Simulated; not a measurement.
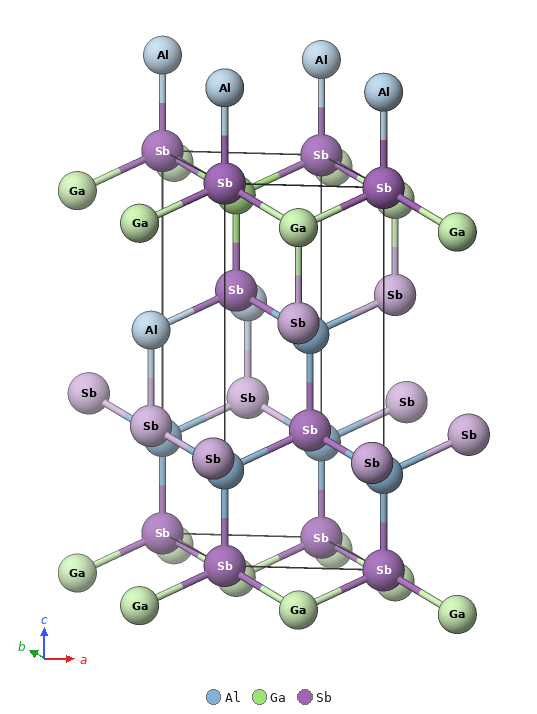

Shown here is a ball-and-stick view of the crystal, taken slightly off an axis. The frame is the conventional unit cell; atoms at its boundary are shown with their periodic copies. Every bond is drawn to its end, so some atoms lie outside the box, in fainter colours.

Al$_{2}$GaSb$_{3}$, space group P3m1 (No. 156), a = 4.400 Å, b = 4.400 Å, c = 10.775 Å, α = 90.00°, β = 90.00°, γ = 120.00°. The structure was taken from a structure type filled with these elements by a generator (whether the compound takes this form wasn't checked). Earlier steps of the study, as a rule a relaxation of our own, may have changed the cell and positions, so they can lie some per cent off the listed ones. An electronic-structure calculation with the program was run on it.

This one geometry was computed with an electronic-structure code (DFT, plane waves, PAW) at three levels of theory: PBEsol, PBE and PBE with spin-orbit coupling.

> Which level gives the highest pressure at this volume, and what does that say about its equilibrium volume?

Highest: PBE (0.0 GPa) and PBE with spin-orbit coupling (0.0 GPa), which points to the largest equilibrium volume. Lowest, with the smallest volume: PBEsol (-1.9 GPa). Levels within 0.5 GPa of each other can't be told apart.

> How does the band gap change with the level of theory?

PBE with spin-orbit coupling: a gap of 0.19 eV, direct; PBEsol: a gap of 0.33 eV, direct; PBE: a gap of 0.39 eV, direct.

> Collect the results in a table.

| level | cutoff (eV) | k-mesh of the run's cell | gap (eV) | pressure (GPa) |
| --- | --- | --- | --- | --- |
| PBEsol | 420 | 12×12×4 | 0.33 | -1.9 |
| PBE | 420 | 12×12×4 | 0.39 | 0.0 |
| PBE with spin-orbit coupling | 420 | 12×12×4 | 0.19 | 0.0 |

Gaps are taken on the k-mesh, the band path or extra points of each run.

Wall times with 6 atoms in the input: PBEsol single point, 79 s; PBE single point, 81 s; PBE single point with spin-orbit coupling, 2.8 min. They ran on 4 threads of Arm Neoverse V2. Launch command: `dft run input.yaml --threads 4 --pin off --max-ram 8192MiB --backend cpu --events-out ev --progress --plain --runs-dir out`. Each time covers all that its run computed. The hosts were shared with other jobs. The program was a development build.
